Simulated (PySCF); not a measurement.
C₄H₁₈BNSi₂

```yaml
atoms:
  - { symbol: C, position_ang: [-3.6518, -0.6517, 0.3890] }
  - { symbol: Si, position_ang: [-2.5278, 0.3209, 1.5683] }
  - { symbol: C, position_ang: [-1.1357, 1.2014, 0.6367] }
  - { symbol: B, position_ang: [-0.0720, 0.2685, -0.1879] }
  - { symbol: N, position_ang: [0.6495, -0.6589, 0.9556] }
  - { symbol: C, position_ang: [1.0999, 1.1721, -0.8701] }
  - { symbol: C, position_ang: [2.0667, 0.4422, -1.8196] }
  - { symbol: Si, position_ang: [3.3581, -0.6891, -1.0242] }
  - { symbol: H, position_ang: [-3.0806, -1.3708, -0.1890] }
  - { symbol: H, position_ang: [-4.1391, 0.0150, -0.3150] }
  - { symbol: H, position_ang: [-4.4268, -1.1929, 0.9234] }
  - { symbol: H, position_ang: [-1.9631, -0.6573, 2.5484] }
  - { symbol: H, position_ang: [-3.3484, 1.2456, 2.3678] }
  - { symbol: H, position_ang: [-1.6048, 1.8931, -0.0657] }
  - { symbol: H, position_ang: [-0.5976, 1.8416, 1.3427] }
  - { symbol: H, position_ang: [-0.5881, -0.4864, -0.9528] }
  - { symbol: H, position_ang: [1.2149, -1.3776, 0.5163] }
  - { symbol: H, position_ang: [1.2430, -0.0612, 1.5206] }
  - { symbol: H, position_ang: [-0.0732, -1.0725, 1.5370] }
  - { symbol: H, position_ang: [0.6216, 1.9639, -1.4530] }
  - { symbol: H, position_ang: [1.6903, 1.6913, -0.1064] }
  - { symbol: H, position_ang: [1.4789, -0.1243, -2.5451] }
  - { symbol: H, position_ang: [2.6171, 1.1907, -2.4000] }
  - { symbol: H, position_ang: [2.8089, -2.0229, -0.6940] }
  - { symbol: H, position_ang: [4.4971, -0.9030, -1.9170] }
  - { symbol: H, position_ang: [3.8421, -0.1254, 0.2471] }
```

Geometry: GFN2-xTB.

Theory: PBE0/pcSseg-1, SCF density, gas phase, non-relativistic (PySCF 2.14.0).

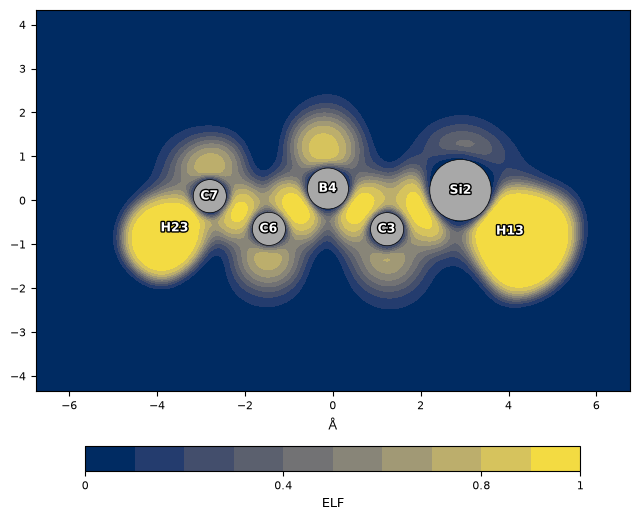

Figure 1. Electron localisation function on the plane of atoms C3, Si2 and H13. Grey discs cover the atomic cores.

Question: Describe what can be read from this map.

Answer: The section cuts through Si, C, B and H sites. C–C (1.54 Å): the ELF peaks at about 0.95 between the atoms: a shared electron pair. C–B (1.63 Å): the ELF peaks at about 1 between the atoms, as expected for a shared electron pair. C–Si (1.89 Å): the ELF peaks at about 0.95 between the atoms: localised, covalent bonding. C–H (1.10 Å): the ELF climbs to about 1 towards the hydrogen, as it does in any bond to H (a covalent bond by its length).

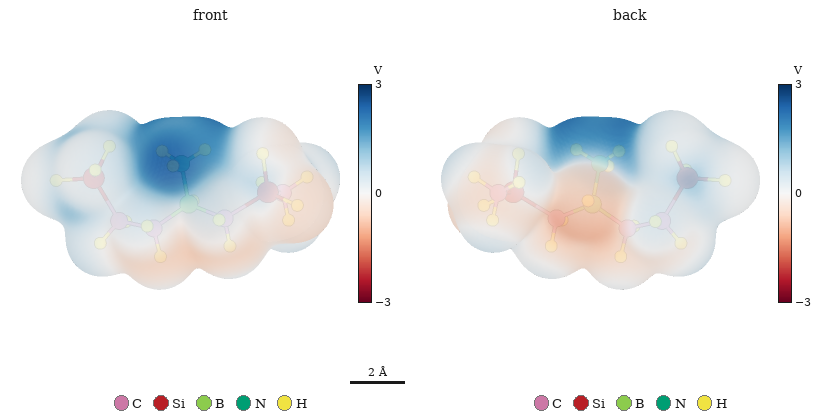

Figure 2. The molecular electrostatic potential painted on the density surface at 0.002 e/bohr³, seen from the front and from behind; the colour scale runs from red (negative) to blue (positive).

Question: Where is the surface potential most negative and most positive?

Answer: The most negative region (about −1.0 V) lies over H16, the most positive (about +2.4 V) over H18.

Question: How polar is the molecule by this calculation?

Answer: Its dipole moment is 2.79 D.

The PBE0/pcSseg-1 NMR shielding run behind this (26 atoms in its input) took 47 s of wall time on one thread of Intel Xeon 6975P-C, with a peak memory of 1.1 GiB. The host was shared, so the time is rough.
